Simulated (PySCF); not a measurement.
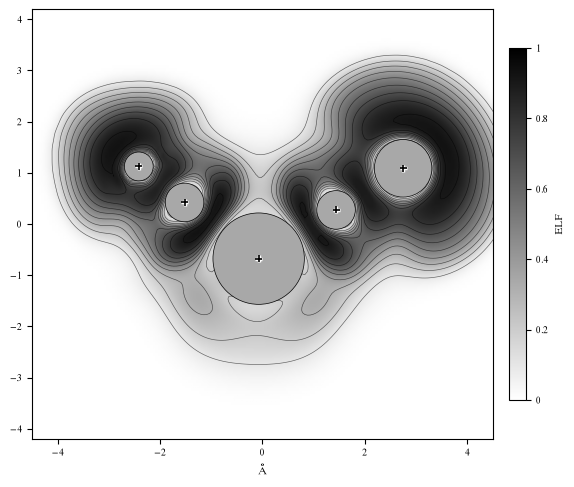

The electron localisation function on a plane through atoms (crosses mark nuclei in the plane; grey discs cover the cores).

The calculation used PySCF 2.14.0, wB97X-D/def2-SVPD, SCF density, gas phase.

Candidates:
A. C₄NiO₃S (SMILES [O+]#[C-]->[Ni](<-[C-]#[O+])(<-[C-]#[O+])<-[C-]#[S+])
B. C₄H₈Cl₃InO (SMILES [Cl][In]([Cl])([Cl])<-[O]1CCCC1)
C. H₈N₄Sn (SMILES [NH2][Sn]([NH2])([NH2])[NH2])

Which system is this?

Candidate A: C₄NiO₃S on the plane of atoms C2, Ni1 and C6, which holds Ni, C, S and O. C–O (1.14 Å): the ELF peaks at about 0.85 between the atoms; a short, multiple covalent bond. C–S (1.54 Å): the ELF peaks at about 0.90 between the atoms (localised, covalent bonding).

Cost: 3 timed runs behind this (TDDFT wB97X-D/def2-SVPD; inputs of 9 to 17 atoms) took 77 s to 2.4 min of wall time each, on one thread of Arm Neoverse V1 or Arm Neoverse V2. The hosts were shared, so the times are rough.
